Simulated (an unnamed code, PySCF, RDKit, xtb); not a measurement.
# TiBr2F2: ranking a sample of isomers, part 2 of 2

Which of a sample of isomers of TiBr2F2 is the most stable in the gas at 298.15 K, and what are its properties? The sample is small against all isomers, and the most stable one of this formula need not be in it. One structure proposed beforehand is put among the starts (marked given), to see whether the search confirms or beats it.

xtb, the unnamed code and PySCF; isolated molecules. The steps go on from the part before.

**13. Density, orbitals and dipole (PBE0/def2-TZVPD)**

File input.yaml:

```yaml
crystal:
  periodic: [false, false, false]
  atoms:
    - {symbol: Br, position_ang: [-1.914880, -0.773055, -0.880540]}
    - {symbol: Br, position_ang: [0.424439, 2.163607, -0.360308]}
    - {symbol: F, position_ang: [0.059789, -0.365804, 1.756086]}
    - {symbol: F, position_ang: [1.384859, -1.003102, -0.617775]}
    - {symbol: Ti, position_ang: [0.095592, -0.095247, 0.061137]}
basis:
  gaussian:
    orbitals: def2-TZVPD
total_charge: 0
hamiltonian:
  xc: pbe0
output: {forces: true, orbitals: {seedname: orbitals}}
```

Started as:

```
$ dft run input.yaml --threads 2 --pin off --max-ram 5220MiB --events-out events.jsonl --progress --plain --runs-dir runs
```

The program printed (excerpt; [...] marks lines left out):

```text
Warning: RAYON_NUM_THREADS=2 ignored (pool sized by the plan → 2); use --threads N
Functional definition: PBE0
  name "PBE0"
[...]
1828 factors; their error is unknown
[...]
mean field -168624.93664873 eV, -6196.8521237537 hartree, gradient 5.5e-5 eV, S^2 0.000000; 0 other end points of the search recorded, 0 dependent functions left out
[...]
reference -168624.93670311 eV, -6196.8521257520 hartree; 55, 55 occupied and 187, 187 virtual orbitals, 1828 factors
Total energy: -168624.93670311 eV, -6196.8521257520 hartree
Atom 0 at    -1.914880    -0.773055    -0.880540 Å, force    -0.116952    -0.052976    -0.050172 eV/Å
Atom 1 at     0.424439     2.163607    -0.360308 Å, force     0.032058     0.132744    -0.018632 eV/Å
Atom 2 at     0.059789    -0.365804     1.756086 Å, force    -0.023554    -0.090851     0.612646 eV/Å
Atom 3 at     1.384859    -1.003102    -0.617775 Å, force     0.463100    -0.322495    -0.256358 eV/Å
Atom 4 at     0.095592    -0.095247     0.061137 Å, force    -0.354653     0.333578    -0.287482 eV/Å
Dipole moment:    -0.038405     0.036088    -0.031127 e Å
```

Wall time 20 s (2 threads of Arm Neoverse V2, shared host); peak memory 1.2 GiB.

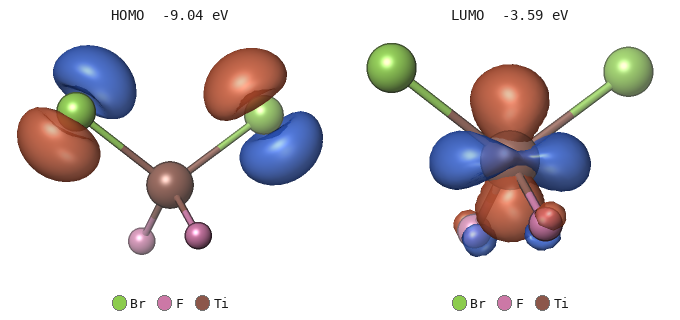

Frontier orbitals of this run, surfaces at ±0.2 Å^-3/2.

**14. Electronic excitations (TD-PBE0/def2-SVPD)**

An in-house driver calls PySCF's response routines at TD-PBE0/def2-SVPD; it has no typed input.

The program printed:

```text
coarse grid: 32720 points
cycle   1  E = -6195.6499611047  dE = -1.831e+00  |g| = 1.023e+00  |ddm| = 3.044e+00
cycle   2  E = -6187.3169050408  dE =  8.333e+00  |g| = 7.373e+00  |ddm| = 3.692e+00
cycle   3  E = -6195.7692561128  dE = -8.452e+00  |g| = 8.439e-01  |ddm| = 2.755e+00
cycle   4  E = -6195.8641856055  dE = -9.493e-02  |g| = 3.137e-01  |ddm| = 3.628e-01
cycle   5  E = -6195.8884126392  dE = -2.423e-02  |g| = 8.658e-02  |ddm| = 2.534e-01
cycle   6  E = -6195.8897051158  dE = -1.292e-03  |g| = 2.910e-02  |ddm| = 6.193e-02
cycle   7  E = -6195.8898969811  dE = -1.919e-04  |g| = 2.652e-03  |ddm| = 2.317e-02
cycle   8  E = -6195.8898986303  dE = -1.649e-06  |g| = 8.570e-04  |ddm| = 3.026e-03
final grid: 62616 points
cycle   9  E = -6195.8898710085  dE =  1.442e-06  |g| = 2.698e-03  |ddm| = 2.733e-03
cycle  10  E = -6195.8898533217  dE =  1.769e-05  |g| = 9.009e-03  |ddm| = 8.724e-03
cycle  11  E = -6195.8898727185  dE = -1.940e-05  |g| = 1.978e-04  |ddm| = 6.857e-03
cycle  12  E = -6195.8898727267  dE = -8.262e-09  |g| = 3.662e-05  |ddm| = 1.935e-04
cycle  13  E = -6195.8898727271  dE = -3.583e-10  |g| = 1.093e-05  |ddm| = 3.967e-05
converged SCF energy = -6195.8898727271

Static polarisability (au): isotropic 79.291, principal 61.582 73.308 102.983

Singlet excitations
state   eV       nm        f      main configurations
  1   3.9696    312.3   0.00032   H->L+1 0.95
  2   4.0220    308.3   0.00000   H-1->L 0.99
  3   4.0323    307.5   0.02681   H->L 0.81, H-2->L+1 0.15
  4   4.1982    295.3   0.00033   H-2->L 0.95
  5   4.3470    285.2   0.00195   H-1->L+1 0.75, H->L+2 0.14, H-3->L 0.10
  6   4.5230    274.1   0.00220   H->L+2 0.75, H-3->L 0.20
  7   4.6121    268.8   0.05001   H-2->L+1 0.78, H->L 0.10
  8   4.7046    263.5   0.00000   H-3->L+1 0.96

Triplet excitations (Tamm-Dancoff, eV): 3.5440 3.8671 3.8702
```

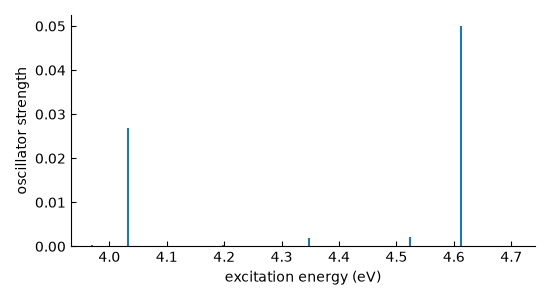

Vertical excitations as sticks.

The roots found:

| excited state | energy (eV) | strength |
| --- | --- | --- |
| 1 | 3.970 | 0.0003 |
| 2 | 4.022 | 0.0000 |
| 3 | 4.032 | 0.0268 |
| 4 | 4.198 | 0.0003 |
| 5 | 4.347 | 0.0019 |
| 6 | 4.523 | 0.0022 |
| 7 | 4.612 | 0.0500 |
| 8 | 4.705 | 0.0000 |

**15. NMR shieldings (GIAO PBE0/pcSseg-1)**

An in-house driver calls PySCF's response routines at GIAO PBE0/pcSseg-1; it has no typed input.

The program printed:

```text
coarse grid: 32720 points
cycle   1  E = -6195.8202553305  dE = -2.090e+00  |g| = 1.478e+00  |ddm| = 2.802e+00
cycle   2  E = -6185.5812369929  dE =  1.024e+01  |g| = 8.938e+00  |ddm| = 3.157e+00
cycle   3  E = -6196.0146623209  dE = -1.043e+01  |g| = 7.867e-01  |ddm| = 2.505e+00
cycle   4  E = -6196.0886673954  dE = -7.401e-02  |g| = 1.875e-01  |ddm| = 2.864e-01
cycle   5  E = -6196.0920424003  dE = -3.375e-03  |g| = 1.106e-01  |ddm| = 2.167e-01
cycle   6  E = -6196.0951837301  dE = -3.141e-03  |g| = 2.638e-02  |ddm| = 1.223e-01
cycle   7  E = -6196.0953616192  dE = -1.779e-04  |g| = 5.324e-03  |ddm| = 2.113e-02
cycle   8  E = -6196.0953660962  dE = -4.477e-06  |g| = 8.288e-04  |ddm| = 2.771e-03
final grid: 62616 points
cycle   9  E = -6196.0953343675  dE =  9.946e-07  |g| = 2.442e-03  |ddm| = 2.481e-03
cycle  10  E = -6196.0953211248  dE =  1.324e-05  |g| = 8.266e-03  |ddm| = 7.056e-03
cycle  11  E = -6196.0953356145  dE = -1.449e-05  |g| = 4.690e-04  |ddm| = 5.293e-03
cycle  12  E = -6196.0953356466  dE = -3.216e-08  |g| = 6.651e-05  |ddm| = 2.944e-04
cycle  13  E = -6196.0953356475  dE = -8.531e-10  |g| = 1.180e-05  |ddm| = 5.417e-05
converged SCF energy = -6196.0953356475

GIAO shielding tensors (ppm)
atom      isotropic    diamagn.    paramagn.     s11        s22        s33       span
  0 Br     915.603    3123.855   -2208.252   -337.674    325.693   2758.791   3096.465
  1 Br     915.607    3123.858   -2208.251   -337.633    325.656   2758.797   3096.430
  2 F     -235.610     477.314    -712.924   -557.821   -461.472    312.462    870.283
  3 F     -235.625     477.309    -712.934   -557.821   -461.515    312.461    870.282
  4 Ti    -656.246    1602.434   -2258.680  -1157.730   -592.880   -218.128    939.602
```

Isotropic shieldings, averaged over atoms that the bond graph makes equivalent (absolute, not shifts; non-relativistic, which misses 10 ppm and more beside bromine and heavier atoms):

| atoms | shielding (ppm) |
| --- | --- |
| Br1, Br2 | 915.6 |
| F3, F4 | -235.6 |
| Ti5 | -656.2 |

**16. The cation at the same geometry (PBE0/def2-TZVPD)**

input.yaml: that of step 13 with these lines changed.

```diff
@@ -11,5 +11,7 @@
     orbitals: def2-TZVPD
-total_charge: 0
+total_charge: 1
+magnetization:
+  spin_polarized: true
+  initial_magnetization: 1
 hamiltonian:
   xc: pbe0
-output: {forces: true, orbitals: {seedname: orbitals}}
```

Started as:

```
$ dft run input.yaml --threads 2 --pin off --max-ram 5220MiB --events-out events.jsonl --progress --plain --runs-dir runs
```

The program printed:

```text
Warning: RAYON_NUM_THREADS=2 ignored (pool sized by the plan → 2); use --threads N
Functional definition: PBE0
  name "PBE0"
  parameter a = 0.25
  parameter kappa = 0.804
  parameter beta = 0.06672455060314922
  exchange = (1 - a)*pbe_x(kappa = kappa, mu = beta*pi^2/3) + a*exact_x
  correlation = pbe_c(beta = beta)
1828 factors; their error is unknown
mean field evaluation 1: about -168599.3106 eV, gradient 6.4e1 eV
mean field evaluation 2: about -168487.7173 eV, gradient 1.9e2 eV
mean field evaluation 4: about -168607.0267 eV, gradient 4.2e1 eV
mean field evaluation 8: about -168613.1711 eV, gradient 1.7e-1 eV
mean field evaluation 16: about -168613.9219 eV, gradient 5.5e-3 eV
mean field evaluation 32: about -168613.9219 eV, gradient 2.0e-5 eV
mean field -168613.92188577 eV, -6196.4473386808 hartree, gradient 1.5e-5 eV, S^2 0.776350; 6 other end points of the search recorded, 0 dependent functions left out
reference -168613.92193263 eV, -6196.4473404029 hartree; 55, 54 occupied and 187, 188 virtual orbitals, 1828 factors
Total energy: -168613.92193263 eV, -6196.4473404029 hartree
```

It took 99 s on 2 threads of Arm Neoverse V2, shared host; peak memory 2.2 GiB.

Difference from the parent: 11.01 eV.

**17. The anion at the same geometry (PBE0/def2-TZVPD)**

File input.yaml:

```yaml
crystal:
  periodic: [false, false, false]
  atoms:
    - symbol: Br
      position_ang: [-1.914880, -0.773055, -0.880540]
    - symbol: Br
      position_ang: [0.424439, 2.163607, -0.360308]
    - symbol: F
      position_ang: [0.059789, -0.365804, 1.756086]
    - symbol: F
      position_ang: [1.384859, -1.003102, -0.617775]
    - symbol: Ti
      position_ang: [0.095592, -0.095247, 0.061137]
basis:
  gaussian:
    orbitals: def2-TZVPD
magnetization:
  spin_polarized: true
  initial_magnetization: 1
scf:
  lower_state_search: off
hamiltonian:
  xc: {name: PBE0}
total_charge: -1
```

Started as:

```
$ dft run input.yaml --threads 2 --pin off --max-ram 5220MiB --events-out events.jsonl --progress --plain --runs-dir runs
```

The program printed (excerpt; [...] marks lines left out):

```text
Warning: RAYON_NUM_THREADS=2 ignored (pool sized by the plan → 2); use --threads N
Functional definition: PBE0
  name "PBE0"
[...]
1828 factors; their error is unknown
[...]
mean field -168626.94011884 eV, -6196.9257499223 hartree, gradient 7.7e-6 eV, S^2 0.752545; 0 other end points of the search recorded, 0 dependent functions left out
reference -168626.94017145 eV, -6196.9257518555 hartree; 56, 55 occupied and 186, 187 virtual orbitals, 1828 factors
Total energy: -168626.94017145 eV, -6196.9257518555 hartree
Checks for a lower state left out: stability, starts, cluster_reference, orbital_swaps, neighbouring_geometries, increment
```

It took 29 s on 2 threads of Arm Neoverse V2, shared host; peak memory 1.3 GiB.

Parent less the species with the added electron: 2.00 eV.

**18. The triplet at the same geometry (PBE0/def2-TZVPD)**

File input.yaml:

```yaml
crystal:
  periodic: [false, false, false]
  atoms:
    - {symbol: Br, position_ang: [-1.914880, -0.773055, -0.880540]}
    - {symbol: Br, position_ang: [0.424439, 2.163607, -0.360308]}
    - {symbol: F, position_ang: [0.059789, -0.365804, 1.756086]}
    - {symbol: F, position_ang: [1.384859, -1.003102, -0.617775]}
    - {symbol: Ti, position_ang: [0.095592, -0.095247, 0.061137]}
basis:
  gaussian:
    orbitals: def2-TZVPD
magnetization:
  spin_polarized: true
  initial_magnetization: 2
hamiltonian:
  xc: {name: PBE0}
```

Started as:

```
$ dft run input.yaml --threads 2 --pin off --max-ram 5220MiB --events-out events.jsonl --progress --plain --runs-dir runs
```

The program printed:

```text
Warning: RAYON_NUM_THREADS=2 ignored (pool sized by the plan → 2); use --threads N
Functional definition: PBE0
  name "PBE0"
  parameter a = 0.25
  parameter kappa = 0.804
  parameter beta = 0.06672455060314922
  exchange = (1 - a)*pbe_x(kappa = kappa, mu = beta*pi^2/3) + a*exact_x
  correlation = pbe_c(beta = beta)
1828 factors; their error is unknown
mean field evaluation 1: about -168614.8097 eV, gradient 4.1e1 eV
mean field evaluation 2: about -168587.1160 eV, gradient 9.1e1 eV
mean field evaluation 4: about -168620.2787 eV, gradient 8.7e0 eV
mean field evaluation 8: about -168620.6488 eV, gradient 3.0e-1 eV
mean field evaluation 16: about -168621.4042 eV, gradient 9.5e-3 eV
mean field evaluation 32: about -168621.4043 eV, gradient 5.3e-5 eV
mean field -168621.40427021 eV, -6196.7223112375 hartree, gradient 1.7e-5 eV, S^2 2.006529; 6 other end points of the search recorded, 0 dependent functions left out
reference -168621.40432606 eV, -6196.7223132898 hartree; 56, 54 occupied and 186, 188 virtual orbitals, 1828 factors
Total energy: -168621.40432606 eV, -6196.7223132898 hartree
```

Wall time 1.9 min (2 threads of Arm Neoverse V2, shared host); peak memory 2.2 GiB.

It lies 3.53 eV above the singlet.

**19. What came out**

What follows sums up all 2 parts.

| quantity | value |
| --- | --- |
| lowest structure found | [F][Ti]([F])([Br])[Br], singlet |
| next finalist | [F][Ti]([F])([Br])[Br] ‡, triplet, 52.7 kcal/mol higher in G |
| share at equilibrium, among the finalists | 100.0 % |
| funnel | 8 starts, 1 minima at GFN2-xTB, 2 screening runs, 2 relaxed, 2 ranked |
| dipole moment (PBE0/def2-TZVPD) | 0.29 D |
| HOMO energy (PBE0/def2-TZVPD) | -9.04 eV |
| LUMO energy (PBE0/def2-TZVPD) | -3.59 eV |
| HOMO–LUMO gap (PBE0/def2-TZVPD) | 5.45 eV |
| lowest excitation (TD-PBE0/def2-SVPD) | 3.97 eV (f = 0.000) |
| strongest of the states computed, same level | 4.61 eV (f = 0.050) |
| lowest triplet excitation, same level, Tamm-Dancoff | 3.54 eV |
| vertical ionisation energy | 11.01 eV |
| vertical electron affinity | 2.00 eV |
| vertical triplet less singlet | +3.53 eV |

In words: The search ends on `[F][Ti]([F])([Br])[Br]`. The margin of 52.7 kcal/mol over the next finalist is beyond the usual error of the last level; it says nothing of structures that weren't ranked. r2SCAN-D4/def2-SVP, PBE0-D4/def2-SVP, HF/def2-SVP and MP2/def2-SVP already put its bonding pattern lowest among the structures in one piece. The structure proposed beforehand is the winner. The search is not exhaustive (a finite list of starts, one conformer a finalist), so a lower isomer can't be ruled out. Only 1 drawn pattern was tried, so whole families of isomers are missing, and the result ranks this sample alone. The lowest isomer need not be the one that is made and kept in a bottle, which depends on barriers.

‡ marks the bonded skeleton alone, with all bonds drawn single: no Lewis structure was assigned that passes a check against the bond lengths.
